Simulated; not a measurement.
# Au: a trial structure relaxed, part 2 of 2

Where does Au go from the start given, dhcp type (P6_3/mmc, No. 194)?

DFT PBEsol, scalar-relativistic, plane waves, PAW. Earlier steps stand in the parts before.

### 4 Full relaxation

The input, input.yaml:

```yaml
crystal:
  lattice:
    - [2.9189441349, 0.0, 0.0]
    - [-1.4594720675, 2.5278797731, 0.0]
    - [0.0, 0.0, 9.2783668474]
  atoms:
    - { symbol: Au, position: [0.0, 0.0, 0.0] }
    - { symbol: Au, position: [0.0, 0.0, 0.5] }
    - { symbol: Au, position: [0.3333333333, 0.6666666667, 0.75] }
    - { symbol: Au, position: [0.6666666667, 0.3333333333, 0.25] }
basis:
  ecutwfc: 420
kpoints:
  mp_grid: { grid: [18, 18, 6] }
hamiltonian:
  xc: pbesol
scf:
  occupations: { method: gaussian, width: 0.1 }
output:
  forces: true
  stress: true
  eigenvalues: true
relax:
  adjacent_minimum: "off"
  f_tol: 0.01
  max_steps: 80
  cell: { stress_tol: 0.05 }
```

Log:

```text
Warning: RAYON_NUM_THREADS=1 ignored (pool sized by the plan → 1); use --threads N
Engine: dft, x86_64-unknown-linux-gnu
Pseudopotentials: kind: paw
Pseudopotential: Au, paw, valence charge 19, recommended cutoff 420 eV (normal), Au.paw
Functional definition: PBEsol
  exchange = pbesol_x
  correlation = pbesol_c
Crystal: 4 atoms, lattice volume = 68.463 Å³
Basis set: ecut = 420 eV, 1339 PW (Γ), exchange–correlation on 40×40×128 points (8 copies of the dense FFT grid, shifted against one another)
Bands: 46, of which v1, the nominal top of the filled ones, is band 38 counted from 1 (37 counted from 0)
Symmetry: 24 space group operations
Space group: P63/mmc (ITA 194), of the structure as read, at distance tolerance 4.1e-5 Å
k-points: 148 of 1944
Non-local potential: Au, projectors of the file, l = 0: 3, l = 1: 2, l = 2: 2, l = 3: 1
PAW form: soft (Blöchl's): semilocal exchange-correlation on the pseudo side does not see the compensation charge
PAW frozen core: Au, regenerated for the run's functional, and the local potential with it (the file was generated under x = pbe(κ = 0.804, μ = 0.2195149727645171), c = pbe(β = 0.06672455060314922))
PAW one-centre angular grid: Au, 590 points (default); XC on 64 Gauss nodes
Initial density: superposition of atomic densities (neutral atoms: chi_scale 0, normalization atom), corrected by the library's trained network
Initial wavefunctions: pseudopotential atomic-orbital guess
Functional: x = pbesol(κ = 0.804, μ = 0.12345679012345678), c = pbesol(β = 0.046)
SCF iter   1: F=—  HF=-52028.371546 eV  |F-HF|=—  |Δ(HF+E_count)|=         —  Δρ=6.51e-3  dr2=2.67e-2  ethr=1.77e-3  ⟨swp⟩=5.9  Hψ=22360  notcnv=0  defer=142
preconditioner: auto → Kerker (q_TF=auto, 2.776 Å⁻¹)  [metal: Δε(μ)=0.012 eV  Ē_g=10.878 eV  σ=0.100 eV  W_gap=0.07  n_scr=26 (ndim 8)  ℏωp=29.8 eV  f_vac=0.000  D(μ)=1.29/eV (n_scr^D=4)]
SCF iter   2: F=—  HF=-52028.367253 eV  |F-HF|=—  |Δ(HF+E_count)|=   4.29e-3  Δρ=2.88e-3  dr2=4.71e-3  ethr=3.51e-5  ⟨swp⟩=2.5  Hψ=11144  notcnv=0  defer=162
SCF iter   3: F=—  HF=-52028.365956 eV  |F-HF|=—  |Δ(HF+E_count)|=   1.30e-3  Δρ=6.32e-4  dr2=1.41e-4  ethr=6.20e-6  ⟨swp⟩=2.0  Hψ=9062  notcnv=0  defer=162
SCF iter   4: F=—  HF=-52028.365986 eV  |F-HF|=—  |Δ(HF+E_count)|=   3.00e-5  Δρ=1.10e-4  dr2=5.25e-6  ethr=1.86e-7  ⟨swp⟩=2.2  Hψ=11174  notcnv=0  defer=162
SCF iter   5: F=—  HF=-52028.365976 eV  |F-HF|=—  |Δ(HF+E_count)|=   1.02e-5  Δρ=2.78e-5  dr2=9.37e-7  ethr=6.91e-9  ⟨swp⟩=2.4  Hψ=11235  notcnv=0  defer=162
SCF iter   6: F=—  HF=-52028.365976 eV  |F-HF|=—  |Δ(HF+E_count)|=   1.21e-7  Δρ=1.13e-5  dr2=1.08e-7  ethr=1.23e-9  ⟨swp⟩=2.7  Hψ=11344  notcnv=0  defer=162
SCF iter   7: F=-52028.365976 eV  HF=-52028.365976 eV  |F-HF|=6.93e-9  |Δ(HF+E_count)|=   2.77e-8  Δρ=3.15e-6  dr2=1.06e-8  ethr=1.32e-10  ⟨swp⟩=8.9  Hψ=27233  notcnv=0
SCF 1 converged in 7 iterations: F = -52028.365976 eV  dr2 = 1.06e-8
relax step   1: F+E_penalty+E_count = -52028.36597591 eV  Δ(F+E_penalty+E_count) = +0.000e0 eV  max|allowed force component| = 4.395e-17 eV/Å  Δτ_max = 0.0000 Å  P = -0.738 GPa  Ω = 68.463 Å³  (7 SCF iters, dr2 threshold 1.00e-7 eV, accepted)
Crystal: 4 atoms, lattice volume = 67.303 Å³
Basis set: ecut = 420 eV, 1315 PW (Γ), exchange–correlation on 40×40×128 points (8 copies of the dense FFT grid, shifted against one another)
Initial density: handed on by an earlier stage of this run
Initial wavefunctions: those handed on with the density
iter 1 solved again at ethr=3.25e-6 eV; its pass at ethr=3.10e-3 eV (dr2=2.47e-3 eV) is discarded
SCF iter   1: F=—  HF=-52028.378381 eV  |F-HF|=—  |Δ(HF+E_count)|=         —  Δρ=2.68e-3  dr2=2.39e-3  ethr=3.25e-6  ⟨swp⟩=1.7  Hψ=34206  notcnv=0
preconditioner: auto → Kerker (q_TF=auto, 2.784 Å⁻¹)  [metal: Δε(μ)=0.025 eV  Ē_g=11.099 eV  σ=0.100 eV  W_gap=0.14  n_scr=26 (ndim 8)  ℏωp=30.0 eV  f_vac=0.000  D(μ)=1.16/eV (n_scr^D=4)]
SCF iter   2: F=—  HF=-52028.377912 eV  |F-HF|=—  |Δ(HF+E_count)|=   4.69e-4  Δρ=1.48e-3  dr2=6.71e-4  ethr=3.14e-6  ⟨swp⟩=1.0  Hψ=6808  notcnv=0
SCF iter   3: F=—  HF=-52028.377751 eV  |F-HF|=—  |Δ(HF+E_count)|=   1.62e-4  Δρ=1.67e-4  dr2=1.11e-5  ethr=8.83e-7  ⟨swp⟩=2.5  Hψ=10486  notcnv=0
SCF iter   4: F=—  HF=-52028.377724 eV  |F-HF|=—  |Δ(HF+E_count)|=   2.72e-5  Δρ=4.52e-5  dr2=9.00e-7  ethr=1.46e-8  ⟨swp⟩=2.2  Hψ=10057  notcnv=0
SCF iter   5: F=-52028.377723 eV  HF=-52028.377724 eV  |F-HF|=7.15e-8  |Δ(HF+E_count)|=   1.49e-8  Δρ=1.04e-5  dr2=1.15e-7  ethr=5.26e-10  ⟨swp⟩=5.3  Hψ=23084  notcnv=0
SCF 2 converged in 5 iterations: F = -52028.377723 eV  dr2 = 1.15e-7
relax step   2: F+E_penalty+E_count = -52028.37772344 eV  Δ(F+E_penalty+E_count) = -1.175e-2 eV  max|allowed force component| = 6.476e-17 eV/Å  Δτ_max = 0.0000 Å  P = +2.106 GPa  Ω = 67.303 Å³  energy of the carried Pulay correction = +3.182e-4 eV  (5 SCF iters, dr2 threshold 4.00e-7 eV, accepted)
Crystal: 4 atoms, lattice volume = 68.156 Å³
Basis set: ecut = 420 eV, 1327 PW (Γ), exchange–correlation on 40×40×128 points (8 copies of the dense FFT grid, shifted against one another)
iter 1 solved again at ethr=6.30e-7 eV; its pass at ethr=3.10e-3 eV (dr2=4.79e-4 eV) is discarded
SCF iter   1: F=—  HF=-52028.383474 eV  |F-HF|=—  |Δ(HF+E_count)|=         —  Δρ=1.04e-3  dr2=5.52e-4  ethr=6.30e-7  ⟨swp⟩=2.4  Hψ=33080  notcnv=0
preconditioner: auto → Kerker (q_TF=auto, 2.778 Å⁻¹)  [metal: Δε(μ)=0.011 eV  Ē_g=10.991 eV  σ=0.100 eV  W_gap=0.06  n_scr=26 (ndim 8)  ℏωp=29.8 eV  f_vac=0.000  D(μ)=1.18/eV (n_scr^D=4)]
SCF iter   2: F=—  HF=-52028.383356 eV  |F-HF|=—  |Δ(HF+E_count)|=   1.19e-4  Δρ=5.77e-4  dr2=1.49e-4  ethr=6.30e-7  ⟨swp⟩=1.0  Hψ=6809  notcnv=0
SCF iter   3: F=—  HF=-52028.383279 eV  |F-HF|=—  |Δ(HF+E_count)|=   7.71e-5  Δρ=9.33e-5  dr2=3.04e-6  ethr=1.96e-7  ⟨swp⟩=2.4  Hψ=9616  notcnv=0
SCF iter   4: F=-52028.383279 eV  HF=-52028.383279 eV  |F-HF|=1.31e-8  |Δ(HF+E_count)|=   7.14e-7  Δρ=1.89e-5  dr2=1.31e-7  ethr=5.26e-10  ⟨swp⟩=5.6  Hψ=26740  notcnv=0
SCF 3 converged in 4 iterations: F = -52028.383279 eV  dr2 = 1.31e-7
relax step   3: F+E_penalty+E_count = -52028.38327931 eV  Δ(F+E_penalty+E_count) = -5.556e-3 eV  max|allowed force component| = 4.395e-17 eV/Å  Δτ_max = 0.0000 Å  P = -0.158 GPa  Ω = 68.156 Å³  energy of the carried Pulay correction = +6.660e-5 eV  (4 SCF iters, dr2 threshold 4.00e-7 eV, accepted)
Crystal: 4 atoms, lattice volume = 68.096 Å³
iter 1 solved again at ethr=9.75e-9 eV; its pass at ethr=3.10e-3 eV (dr2=7.41e-6 eV) is discarded
SCF iter   1: F=—  HF=-52028.383376 eV  |F-HF|=—  |Δ(HF+E_count)|=         —  Δρ=8.60e-5  dr2=3.15e-6  ethr=9.75e-9  ⟨swp⟩=2.6  Hψ=27552  notcnv=0
preconditioner: auto → Kerker (q_TF=auto, 2.779 Å⁻¹)  [metal: Δε(μ)=0.014 eV  Ē_g=10.992 eV  σ=0.100 eV  W_gap=0.08  n_scr=26 (ndim 8)  ℏωp=29.8 eV  f_vac=0.000  D(μ)=1.17/eV (n_scr^D=4)]
SCF iter   2: F=—  HF=-52028.383336 eV  |F-HF|=—  |Δ(HF+E_count)|=   4.02e-5  Δρ=4.61e-5  dr2=7.73e-7  ethr=4.15e-9  ⟨swp⟩=2.0  Hψ=9411  notcnv=0
SCF iter   3: F=-52028.383336 eV  HF=-52028.383336 eV  |F-HF|=1.87e-9  |Δ(HF+E_count)|=   2.03e-7  Δρ=6.44e-6  dr2=1.21e-8  ethr=1.39e-10  ⟨swp⟩=2.8  Hψ=25380  notcnv=0
SCF 4 converged in 3 iterations: F = -52028.383336 eV  dr2 = 1.21e-8
relax step   4: F+E_penalty+E_count = -52028.38333598 eV  Δ(F+E_penalty+E_count) = -5.667e-5 eV  max|allowed force component| = 3.701e-17 eV/Å  Δτ_max = 0.0000 Å  P = -0.007 GPa  Ω = 68.096 Å³  energy of the carried Pulay correction = +8.419e-5 eV  (3 SCF iters, dr2 threshold 1.06e-7 eV, accepted)
Initial wavefunctions: pseudopotential atomic-orbital guess (no wavefunctions were taken with the density)
iter 1 solved again at ethr=2.99e-9 eV; its pass at ethr=3.10e-3 eV (dr2=2.27e-6 eV) is discarded
SCF iter   1: F=—  HF=-52028.383245 eV  |F-HF|=—  |Δ(HF+E_count)|=         —  Δρ=2.03e-4  dr2=8.57e-7  ethr=2.99e-9  ⟨swp⟩=4.2  Hψ=44963  notcnv=0
SCF iter   2: F=—  HF=-52028.383219 eV  |F-HF|=—  |Δ(HF+E_count)|=   2.62e-5  Δρ=1.03e-4  dr2=2.24e-7  ethr=1.13e-9  ⟨swp⟩=1.0  Hψ=6811  notcnv=0
SCF iter   3: F=—  HF=-52028.383223 eV  |F-HF|=—  |Δ(HF+E_count)|=   4.01e-6  Δρ=1.56e-6  dr2=5.59e-10  ethr=2.94e-10  ⟨swp⟩=1.3  Hψ=7579  notcnv=0
SCF iter   4: F=—  HF=-52028.383223 eV  |F-HF|=—  |Δ(HF+E_count)|=  3.49e-10  Δρ=3.36e-7  dr2=4.26e-11  ethr=1.00e-12  ⟨swp⟩=6.3  Hψ=28850  notcnv=0
SCF iter   5: F=-52028.383223 eV  HF=-52028.383223 eV  |F-HF|=0.00e0  |Δ(HF+E_count)|=  7.28e-12  Δρ=6.50e-8  dr2=2.14e-12  ethr=1.00e-12  ⟨swp⟩=3.3  Hψ=18887  notcnv=0
SCF 5 converged in 5 iterations: F = -52028.383223 eV  dr2 = 2.14e-12
relax step   5: F+E_penalty+E_count = -52028.38322262 eV  Δ(F+E_penalty+E_count) = +1.134e-4 eV  max|allowed force component| = 1.850e-17 eV/Å  Δτ_max = 0.0000 Å  P = -0.007 GPa  Ω = 68.096 Å³  stress off target by 1.22e-2 GPa  SCF on the basis re-selected at this cell (its energy is not comparable with the rows above)  (5 SCF iters)
basis re-selected at this cell: Δ(F+E_penalty+E_count) = +1.134e-4 eV, ΔP = +0.000 GPa vs the last step (what re-selecting the basis moved, of the pressure what is left beyond the Pulay correction that the steps carried, after the strain that the cell walked since its last selection, with what the two solves' SCF thresholds leave and, on support functions, any second-order correction that the steps lacked; it is no measure of the basis error at this ecutwfc). This SCF's stress stands 1.22e-2 GPa from its target on what of the cell is left free (relax.cell.stress_tol is 5.00e-2 GPa) and its largest allowed force component is 1.85e-17 eV/Å (relax.f_tol is 1.00e-2 eV/Å): within both
SCF converged after 5 iterations
Free energy (F): -52028.383223 eV
Harris-Foulkes:  -52028.383223 eV  (|F-HF|=0.00e0)
Internal energy: -52028.377357 eV  (E = F + TS)
E sigma→0 (E₀):  -52028.380290 eV
Entropy (-TS):   -0.005866 eV (-1.467 meV/atom)
Fermi energy:    20.412323 eV
--- Per-component energies (eV) ---
  E_band       = -839.465001
  E_kinetic    = 2418.676852
  E_local      = -6818.493718  (includes V_loc(G=0)·N_el)
  E_nonlocal   = 310.534206
  E_hartree    = 2901.354087
  E_xc         = -906.460249
  E_vxc        = -1098.610259  (∫ρ·V_xc dr)
  E_paw        = -38262.841808  (= ΣΔE_a)
  E_vpaw       = -1454.285995  (= ΣTr[D̂ρ^β])
  E_aug_tail   = 0.005730  (compensation charges beyond the density's cutoff)
  E_ewald      = -11672.390373
  E_core_change = 1.237916  (= ΣΔE_core)
  E_smearing   = -0.005866  (= −TS)
  E_closure    = 0.000000  (closes the sum)
  Σ components = -52028.383223   (vs F -52028.383223, Δ=0.00e0)
--- Forces (eV/Å), atoms counted from 1 ---
  atom   1  Au    -0.00000000     0.00000000     0.00000000
  atom   2  Au     0.00000000    -0.00000000     0.00000000
  atom   3  Au    -0.00000000     0.00000000     0.00000000
  atom   4  Au     0.00000000    -0.00000000    -0.00000000
  max |Σ_I F_I| component: 9.20e-31 eV/Å
--- Stress (GPa, compression-positive) ---
       -0.003980      -0.000000       0.000000
       -0.000000      -0.003980      -0.000000
        0.000000      -0.000000      -0.012156
  P = ⅓ Tr σ = -0.0067 GPa (-0.067 kbar)
--- Band table (eV; the first three rows and the last of 148) ---
  k-point 0: bands = ["-85.0169", "-85.0147", "-85.0029", "-85.0006", "-36.5261", "-36.4244", "-36.4160", "-36.3455", "-36.3455", "-36.3351", "-36.3351", "-36.3216", "-36.3216", "-36.3129", "-36.3112", "-36.3112", "10.5334", "12.3014", "12.3124", "13.0918", "15.6214", "15.6313", "15.7191", "15.7774", "15.7774", "15.7930", "15.7930", "16.0751", "16.0751", "16.1263", "16.1263", "17.0485", "17.0485", "17.5275", "17.5275", "17.8399", "17.8399", "18.4376", "18.4376", "19.3555", "23.3954", "31.3582", "31.4792", "34.7070", "34.7927", "35.7973"]
  k-point 1: bands = ["-85.0168", "-85.0149", "-85.0027", "-85.0008", "-36.5225", "-36.4480", "-36.3923", "-36.3450", "-36.3450", "-36.3363", "-36.3363", "-36.3205", "-36.3205", "-36.3166", "-36.3117", "-36.3117", "10.5934", "11.8683", "12.6741", "13.0904", "15.5215", "15.7012", "15.7908", "15.7908", "15.8087", "15.8087", "15.9217", "16.0529", "16.0529", "16.1026", "16.1026", "17.0803", "17.0803", "17.4789", "17.4789", "17.9041", "17.9041", "18.4064", "18.4064", "18.9541", "23.9074", "29.7948", "32.8831", "34.7697", "34.9124", "35.5703"]
  k-point 2: bands = ["-85.0164", "-85.0153", "-85.0022", "-85.0011", "-36.5120", "-36.4734", "-36.3666", "-36.3436", "-36.3436", "-36.3387", "-36.3387", "-36.3274", "-36.3180", "-36.3180", "-36.3131", "-36.3131", "10.7707", "11.4332", "12.9142", "13.0788", "15.5288", "15.6519", "15.8274", "15.8274", "15.8482", "15.8482", "16.0034", "16.0034", "16.0437", "16.0437", "16.4604", "17.1627", "17.1627", "17.3807", "17.3807", "18.0393", "18.0393", "18.1106", "18.3183", "18.3183", "25.0870", "28.1473", "33.9509", "34.9287", "35.1332", "35.1790"]
  k-point 147: bands = ["-85.0053", "-85.0053", "-84.9935", "-84.9935", "-36.4871", "-36.4871", "-36.4703", "-36.4703", "-36.4584", "-36.4584", "-36.4372", "-36.4372", "-36.3756", "-36.3756", "-36.3709", "-36.3709", "14.3028", "14.3028", "14.6060", "14.6060", "14.9627", "14.9627", "15.2287", "15.2287", "15.7814", "15.7814", "15.8067", "15.8067", "16.8062", "16.8062", "17.2977", "17.2977", "18.2191", "18.2191", "18.4029", "18.4029", "23.2002", "23.2002", "23.5111", "23.5111", "24.4943", "24.4943", "27.4638", "27.4638", "28.1119", "28.1119"]
--- Relaxed structure (4 steps of the walk, 4 accepted, 1 SCFs on fresh bases) ---
  F+E_penalty+E_count = -52028.38322262 eV   max|allowed force component| = 1.850e-17 eV/Å   (the final SCF, on the basis selected at the relaxed cell)
  cell:  # Å, volume = 68.0963 Å³
    - [2.877391742969885, 2.8456581947905912e-11, 0.0]
    - [-1.4386958715095866, 2.491894346037276, 0.0]
    - [0.0, 0.0, 9.497181529829039]
  atoms:
    - { symbol: Au, position: [-1.8022448515397449e-34, 3.722079803581923e-34, -2.76438447537451e-34] }
    - { symbol: Au, position: [-3.6471683572556106e-34, -1.4523253817317522e-34, 0.5] }
    - { symbol: Au, position: [0.3333333333333333, 0.6666666666666667, 0.75] }
    - { symbol: Au, position: [0.6666666666666666, 0.33333333333333326, 0.25] }
```

Run time: 54 s. Hardware: 1 thread of an x86-64 CPU, shared host; peak memory 0.63 GiB.

Relaxation path:

| step | E - E(step 1) (eV/cell) | largest force component (eV/Å) | pressure (GPa) | volume (Å³) |
| --- | --- | --- | --- | --- |
| 1 | 0.0000 | 0.0000 | -0.74 | 68.46 |
| 2 | -0.0117 | 0.0000 | 2.11 | 67.30 |
| 3 | -0.0173 | 0.0000 | -0.16 | 68.16 |
| 4 | -0.0174 | 0.0000 | -0.01 | 68.10 |
| 5 | -0.0172 | 0.0000 | -0.01 | 68.10 |

Step 1 is the start. Step 5 repeats the geometry before it on a plane-wave basis chosen anew for that cell, so its energy need not be comparable with the rows above.

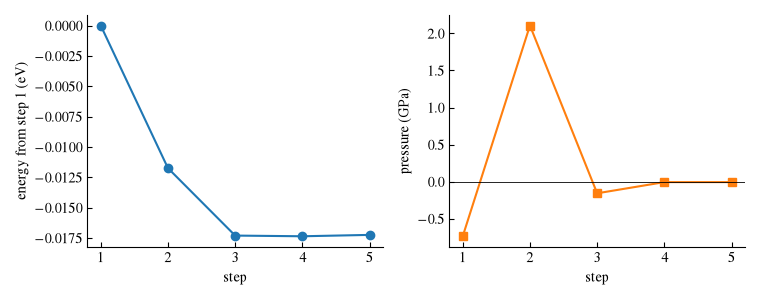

Energy and pressure along the relaxation.

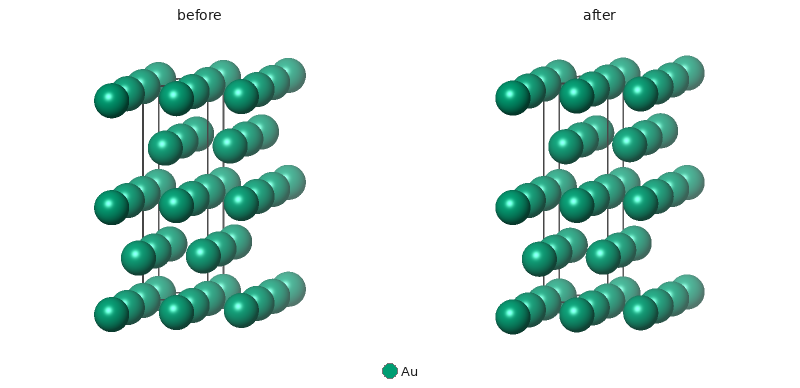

The structure before (left) and after (right) the relaxation, drawn at the same scale.

|  | before | after | change |
| --- | --- | --- | --- |
| a (Å) | 2.919 | 2.877 | -1.4 % |
| b (Å) | 2.919 | 2.877 | -1.4 % |
| c (Å) | 9.278 | 9.497 | +2.4 % |
| volume (Å³/atom) | 17.12 | 17.02 | -0.5 % |
| shortest distance (Å) | 2.867 | 2.877 | +0.4 % |
| space group (0.01 Å) | P6_3/mmc | P6_3/mmc | same |

Forces and stress were held to the start's 24 operations: a distortion of lower symmetry was not tested.

### 5 Results

What follows sums up all 2 parts. Changes of volume or cell count from the first structure of part 1.

```
       quantity                                                                       value
           cell  a = 2.877 Å, b = 2.877 Å, c = 9.497 Å, α = 90.00°, β = 90.00°, γ = 120.00°
    space group                                                          P6_3/mmc (No. 194)
         volume                                                               17.02 Å³/atom
gap on the mesh                                                                none (metal)
```

**Reading.** The space group stayed P6_3/mmc, and from the first guess the volume went from 19.41 to 17.02 Å³/atom. Spin-orbit coupling is left out for Au.
